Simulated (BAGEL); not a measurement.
**doublet C2H4BCl− at 6 levels**

We compute a comparison of 6 runs (UHF/STO-3G, UHF/3-21G, ROHF/6-31G*, UHF/6-31G*, ROHF/def2-SVPD, UHF/def2-SVPD) of doublet C2H4BCl−. 

Program for the calculation: BAGEL 1.2.2.

17 further runs of the same task are left out: 4 that didn't finish, 13 set aside as unsound or not needed.

### 1 The molecule

The species is C2H4BCl− (8 atoms), meant as a doublet with charge -1. SMILES of the parent species: `C=CBCl`. Geometry: relaxed at PBE0-D4/def2-TZVP. That shape belongs to the parent species and isn't relaxed for this state.

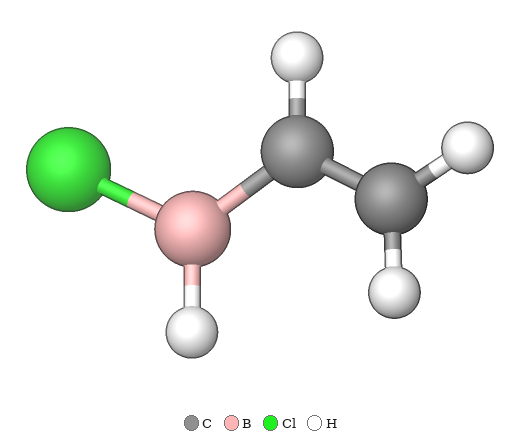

The structure, seen from a chosen angle (carbon grey, boron pink, chlorine green, hydrogen white).

### 2 A single-point energy at UHF/STO-3G (density fitting with qzvpp-jkfit) (run 1)

job.json reads:

```json
{ "bagel" : [

{
  "title" : "molecule",
  "basis" : "sto-3g",
  "df_basis" : "qzvpp-jkfit",
  "angstrom" : true,
  "geometry" : [
    { "atom" : "C", "xyz" : [    0.357400,    1.219900,   -0.260000 ] },
    { "atom" : "C", "xyz" : [    0.353800,    0.057700,    0.401100 ] },
    { "atom" : "B", "xyz" : [   -0.528600,   -1.094400,   -0.086400 ] },
    { "atom" : "Cl", "xyz" : [   -0.555100,   -2.627600,    0.756600 ] },
    { "atom" : "H", "xyz" : [   -0.259700,    1.360400,   -1.142800 ] },
    { "atom" : "H", "xyz" : [    0.965100,    2.067000,    0.044900 ] },
    { "atom" : "H", "xyz" : [    0.984000,   -0.048700,    1.281300 ] },
    { "atom" : "H", "xyz" : [   -1.225000,   -0.991500,   -1.050400 ] }
  ]
},
{
  "title" : "uhf",
  "charge" : -1,
  "nopen" : 1
},
{
  "title" : "print",
  "file" : "orbitals.molden",
  "orbitals" : true
}

]}
```

On the command line:

```sh
$ BAGEL_NUM_THREADS=1 BAGEL job.json > job.out
```

Standard output:

```text
* using 1 threads per process

  ===============================================================
  ===============================================================

  *** Geometry ***

  { "atom" : "C", "xyz" : [      0.675388,      2.305277,     -0.491329 ] },
  { "atom" : "C", "xyz" : [      0.668585,      0.109037,      0.757969 ] },
  { "atom" : "B", "xyz" : [     -0.998909,     -2.068116,     -0.163272 ] },
  { "atom" : "Cl", "xyz" : [     -1.048987,     -4.965444,      1.429767 ] },
  { "atom" : "H", "xyz" : [     -0.490762,      2.570783,     -2.159579 ] },
  { "atom" : "H", "xyz" : [      1.823775,      3.906064,      0.084849 ] },
  { "atom" : "H", "xyz" : [      1.859491,     -0.092030,      2.421306 ] },
  { "atom" : "H", "xyz" : [     -2.314915,     -1.873663,     -1.984968 ] },

  Number of auxiliary basis functions:      425

  Since a DF basis is specified, we compute 2- and 3-index integrals:
    o Being stored without compression. Storage requirement is 0.003 GB

  Number of basis functions:       28
  Number of electrons      :       38

    * METHOD: MOLECULE                             0.13

  *** Open-shell HF ***

  === Nuclear Repulsion ===
   121.1872739202

      * DIIS with orbital gradients will be used.

  === UHF iteration (sto-3g) ===
      0       -555.89852334          0.02097204           0.03
      1       -555.94421523          0.00598451           0.03
      2       -555.95237572          0.00215702           0.03
      3       -555.95583372          0.00148167           0.03
      4       -555.95860829          0.00110642           0.03
      5       -555.96172333          0.00033670           0.03
      6       -555.96177177          0.00017520           0.03
      7       -555.96178268          0.00008168           0.03
      8       -555.96178860          0.00003411           0.03
      9       -555.96178938          0.00001030           0.03
     10       -555.96178980          0.00000748           0.03
     11       -555.96179013          0.00000257           0.03
     12       -555.96179015          0.00000059           0.03
     13       -555.96179015          0.00000013           0.03
     14       -555.96179015          0.00000005           0.03
     15       -555.96179015          0.00000002           0.03
     16       -555.96179015          0.00000001           0.03
    * SCF iteration converged.

    * S^2 (UHF) is 0.9523

    * Permanent dipole moment:
           (   -0.278025,    -0.159639,    -0.269938) a.u.

    * METHOD: UHF                                  0.54

    * METHOD: PRINT                                0.00

  ===============================================================
```

Wall time 0.8 s (1 thread of Arm Neoverse V1, shared host).

### 3 The energy at UHF/3-21G (density fitting with qzvpp-jkfit) (run 2)

input.json reads:

```json
{ "bagel" : [

{
  "title" : "molecule",
  "basis" : "3-21g",
  "df_basis" : "qzvpp-jkfit",
  "angstrom" : "true",
  "geometry" : [
    { "atom" : "C", "xyz" : [    0.357400,    1.219900,   -0.260000 ] },
    { "atom" : "C", "xyz" : [    0.353800,    0.057700,    0.401100 ] },
    { "atom" : "B", "xyz" : [   -0.528600,   -1.094400,   -0.086400 ] },
    { "atom" : "Cl", "xyz" : [   -0.555100,   -2.627600,    0.756600 ] },
    { "atom" : "H", "xyz" : [   -0.259700,    1.360400,   -1.142800 ] },
    { "atom" : "H", "xyz" : [    0.965100,    2.067000,    0.044900 ] },
    { "atom" : "H", "xyz" : [    0.984000,   -0.048700,    1.281300 ] },
    { "atom" : "H", "xyz" : [   -1.225000,   -0.991500,   -1.050400 ] }
  ]
},
{
  "title" : "uhf",
  "charge" : -1,
  "nopen" : 1
},
{
  "title" : "print",
  "file" : "orbitals.molden",
  "orbitals" : "true"
}

]}
```

On the command line:

```sh
$ BAGEL_NUM_THREADS=1 BAGEL input.json > input.out
```

Standard output:

```text
* using 1 threads per process

  ===============================================================
  ===============================================================

  *** Geometry ***

  { "atom" : "C", "xyz" : [      0.675388,      2.305277,     -0.491329 ] },
  { "atom" : "C", "xyz" : [      0.668585,      0.109037,      0.757969 ] },
  { "atom" : "B", "xyz" : [     -0.998909,     -2.068116,     -0.163272 ] },
  { "atom" : "Cl", "xyz" : [     -1.048987,     -4.965444,      1.429767 ] },
  { "atom" : "H", "xyz" : [     -0.490762,      2.570783,     -2.159579 ] },
  { "atom" : "H", "xyz" : [      1.823775,      3.906064,      0.084849 ] },
  { "atom" : "H", "xyz" : [      1.859491,     -0.092030,      2.421306 ] },
  { "atom" : "H", "xyz" : [     -2.314915,     -1.873663,     -1.984968 ] },

  Number of auxiliary basis functions:      425

  Since a DF basis is specified, we compute 2- and 3-index integrals:
    o Being stored without compression. Storage requirement is 0.008 GB

  Number of basis functions:       48
  Number of electrons      :       38

    * METHOD: MOLECULE                             0.13

  *** Open-shell HF ***

  === Nuclear Repulsion ===
   121.1872739202

      * DIIS with orbital gradients will be used.

  === UHF iteration (3-21g) ===
      0       -559.34617307          0.04202122           0.05
      1       -559.43996580          0.01681484           0.05
      2       -559.45620340          0.00751587           0.05
      3       -559.46099849          0.00147653           0.05
      4       -559.46325491          0.00083637           0.05
      5       -559.46460408          0.00052548           0.05
      6       -559.46539909          0.00015513           0.05
      7       -559.46541641          0.00007850           0.05
      8       -559.46542325          0.00003851           0.05
      9       -559.46542509          0.00001655           0.06
     10       -559.46542544          0.00000697           0.05
     11       -559.46542558          0.00000435           0.05
     12       -559.46542567          0.00000238           0.05
     13       -559.46542569          0.00000069           0.05
     14       -559.46542569          0.00000022           0.05
     15       -559.46542569          0.00000009           0.05
     16       -559.46542569          0.00000003           0.05
     17       -559.46542569          0.00000002           0.05
     18       -559.46542569          0.00000001           0.05
     19       -559.46542569          0.00000001           0.05
    * SCF iteration converged.

    * S^2 (UHF) is 0.8778

    * Permanent dipole moment:
           (   -0.299475,    -0.192288,    -0.279084) a.u.

    * METHOD: UHF                                  1.12

    * METHOD: PRINT                                0.01

  ===============================================================
```

Wall time 1.4 s (1 thread of Arm Neoverse V1, shared host).

Runs 3 to 4 aren't shown in full; the table further down has their settings and results.

### 4 A single-point energy at ROHF/def2-SVPD (density fitting with qzvpp-jkfit) (run 5)

calc.json reads:

```json
{ "bagel": [

{
  "title": "molecule",
  "basis": "def2-svpd.json",
  "df_basis": "qzvpp-jkfit",
  "angstrom": true,
  "geometry": [
    { "atom": "C", "xyz": [       0.357400,       1.219900,      -0.260000 ] },
    { "atom": "C", "xyz": [       0.353800,       0.057700,       0.401100 ] },
    { "atom": "B", "xyz": [      -0.528600,      -1.094400,      -0.086400 ] },
    { "atom": "Cl", "xyz": [      -0.555100,      -2.627600,       0.756600 ] },
    { "atom": "H", "xyz": [      -0.259700,       1.360400,      -1.142800 ] },
    { "atom": "H", "xyz": [       0.965100,       2.067000,       0.044900 ] },
    { "atom": "H", "xyz": [       0.984000,      -0.048700,       1.281300 ] },
    { "atom": "H", "xyz": [      -1.225000,      -0.991500,      -1.050400 ] }
  ]
},

{ "title": "rohf", "charge": -1, "nopen": 1 },

{ "title": "print", "file": "orbitals.molden", "orbitals": true }

]}
```

The basis set def2-SVPD is read from a file made from the Basis Set Exchange's data (not shown).

On the command line:

```sh
$ BAGEL_NUM_THREADS=1 BAGEL calc.json > calc.out
```

Standard output:

```text
* using 1 threads per process

  ===============================================================
  ===============================================================

  *** Geometry ***

  { "atom" : "C", "xyz" : [      0.675388,      2.305277,     -0.491329 ] },
  { "atom" : "C", "xyz" : [      0.668585,      0.109037,      0.757969 ] },
  { "atom" : "B", "xyz" : [     -0.998909,     -2.068116,     -0.163272 ] },
  { "atom" : "Cl", "xyz" : [     -1.048987,     -4.965444,      1.429767 ] },
  { "atom" : "H", "xyz" : [     -0.490762,      2.570783,     -2.159579 ] },
  { "atom" : "H", "xyz" : [      1.823775,      3.906064,      0.084849 ] },
  { "atom" : "H", "xyz" : [      1.859491,     -0.092030,      2.421306 ] },
  { "atom" : "H", "xyz" : [     -2.314915,     -1.873663,     -1.984968 ] },

  Number of auxiliary basis functions:      425

  Since a DF basis is specified, we compute 2- and 3-index integrals:
    o Being stored without compression. Storage requirement is 0.048 GB

  Number of basis functions:      119
  Number of electrons      :       38

    * METHOD: MOLECULE                             0.22

  *** Open-shell HF ***

  === Nuclear Repulsion ===
   121.1872739202

      * DIIS with orbital gradients will be used.

  === ROHF iteration (def2-svpd.json) ===
      0       -561.82740798          0.03188659           0.16
      1       -561.98230134          0.01840912           0.16
      2       -562.01309440          0.00905316           0.16
      3       -562.02494295          0.00129729           0.16
      4       -562.02542864          0.00046719           0.17
      5       -562.02560948          0.00039534           0.18
      6       -562.02582543          0.00031263           0.17
      7       -562.02603432          0.00022655           0.17
      8       -562.02615396          0.00009519           0.17
      9       -562.02621913          0.00003705           0.16
     10       -562.02623167          0.00001690           0.16
     11       -562.02624188          0.00000818           0.16
     12       -562.02624053          0.00000233           0.16
     13       -562.02624211          0.00000114           0.15
     14       -562.02624221          0.00000043           0.16
     15       -562.02624225          0.00000018           0.17
     16       -562.02624228          0.00000013           0.17
     17       -562.02624228          0.00000008           0.16
     18       -562.02624228          0.00000006           0.16
     19       -562.02624228          0.00000003           0.17
     20       -562.02624229          0.00000001           0.18
     21       -562.02624229          0.00000001           0.17
    * SCF iteration converged.

    * S^2 (ROHF) is 0.7500

    * Permanent dipole moment:
           (   -0.140889,     0.384774,    -0.403213) a.u.

    * METHOD: ROHF                                 3.83

    * METHOD: PRINT                                0.04

  ===============================================================
```

Run time: 4.2 s. Hardware: 1 thread of Arm Neoverse V1, shared host.

### 5 A single-point energy at UHF/def2-SVPD (density fitting with qzvpp-jkfit) (run 6)

Changes to input.json since step 3:

```diff
@@ -4,3 +4,3 @@
   "title" : "molecule",
-  "basis" : "3-21g",
+  "basis" : "def2-svpd.json",
   "df_basis" : "qzvpp-jkfit",
@@ -18,12 +18,4 @@
 },
-{
-  "title" : "uhf",
-  "charge" : -1,
-  "nopen" : 1
-},
-{
-  "title" : "print",
-  "file" : "orbitals.molden",
-  "orbitals" : "true"
-}
+{ "title" : "uhf", "charge" : -1, "nopen" : 1 },
+{ "title" : "print", "file" : "orbitals.molden", "orbitals" : "true" }
```

The basis set def2-SVPD is read from a file made from the Basis Set Exchange's data (not shown).

On the command line:

```sh
$ BAGEL_NUM_THREADS=1 BAGEL input.json > input.out
```

Standard output:

```text
* using 1 threads per process

  ===============================================================
  ===============================================================

  *** Geometry ***

  { "atom" : "C", "xyz" : [      0.675388,      2.305277,     -0.491329 ] },
  { "atom" : "C", "xyz" : [      0.668585,      0.109037,      0.757969 ] },
  { "atom" : "B", "xyz" : [     -0.998909,     -2.068116,     -0.163272 ] },
  { "atom" : "Cl", "xyz" : [     -1.048987,     -4.965444,      1.429767 ] },
  { "atom" : "H", "xyz" : [     -0.490762,      2.570783,     -2.159579 ] },
  { "atom" : "H", "xyz" : [      1.823775,      3.906064,      0.084849 ] },
  { "atom" : "H", "xyz" : [      1.859491,     -0.092030,      2.421306 ] },
  { "atom" : "H", "xyz" : [     -2.314915,     -1.873663,     -1.984968 ] },

  Number of auxiliary basis functions:      425

  Since a DF basis is specified, we compute 2- and 3-index integrals:
    o Being stored without compression. Storage requirement is 0.048 GB

  Number of basis functions:      119
  Number of electrons      :       38

    * METHOD: MOLECULE                             0.22

  *** Open-shell HF ***

  === Nuclear Repulsion ===
   121.1872739202

      * DIIS with orbital gradients will be used.

  === UHF iteration (def2-svpd.json) ===
      0       -561.82740798          0.03188659           0.16
      1       -561.98760682          0.01838445           0.17
      2       -562.02096384          0.00893676           0.16
      3       -562.03327926          0.00132335           0.16
      4       -562.03493360          0.00054767           0.17
      5       -562.03566699          0.00043567           0.17
      6       -562.03673443          0.00019557           0.16
      7       -562.03690094          0.00007945           0.17
      8       -562.03691015          0.00003731           0.17
      9       -562.03691153          0.00001605           0.16
     10       -562.03691183          0.00000735           0.17
     11       -562.03691191          0.00000465           0.17
     12       -562.03691196          0.00000249           0.17
     13       -562.03691200          0.00000168           0.17
     14       -562.03691202          0.00000132           0.17
     15       -562.03691204          0.00000079           0.16
     16       -562.03691204          0.00000028           0.17
     17       -562.03691204          0.00000012           0.16
     18       -562.03691204          0.00000006           0.16
     19       -562.03691204          0.00000002           0.17
     20       -562.03691204          0.00000002           0.17
     21       -562.03691204          0.00000001           0.16
     22       -562.03691204          0.00000001           0.16
    * SCF iteration converged.

    * S^2 (UHF) is 0.8556

    * Permanent dipole moment:
           (   -0.208493,     0.133630,    -0.347283) a.u.

    * METHOD: UHF                                  4.01

    * METHOD: PRINT                                0.04

  ===============================================================
```

Wall time 4.5 s (1 thread of Arm Neoverse V1, shared host).

### 6 The series

```
run                                                                level  energy (Eh)   ⟨S²⟩  wall time
  1                        UHF/STO-3G (density fitting with qzvpp-jkfit)  -555.961790  0.952      0.8 s
  2                         UHF/3-21G (density fitting with qzvpp-jkfit)  -559.465426  0.878      1.4 s
  3  ROHF/6-31G* (density fitting with qzvpp-jkfit, spherical functions)  -562.203444  0.750      1.9 s
  4   UHF/6-31G* (density fitting with qzvpp-jkfit, spherical functions)  -562.215199  0.870        2 s
  5                    ROHF/def2-SVPD (density fitting with qzvpp-jkfit)  -562.026242  0.750      4.2 s
  6                     UHF/def2-SVPD (density fitting with qzvpp-jkfit)  -562.036912  0.856      4.5 s
```

### 7 Summary of results

| quantity | value |
| --- | --- |
| run 6: total energy | -562.03691 Eh |
| run 6: ⟨S²⟩ | 0.856 |

In run 1 the basis is minimal, so the values are rough. Spin contamination of the reference: run 1 ⟨S²⟩ = 0.95, run 2 ⟨S²⟩ = 0.88, run 4 ⟨S²⟩ = 0.87, run 6 ⟨S²⟩ = 0.86. All runs together took 15 s, the longest 4.5 s.
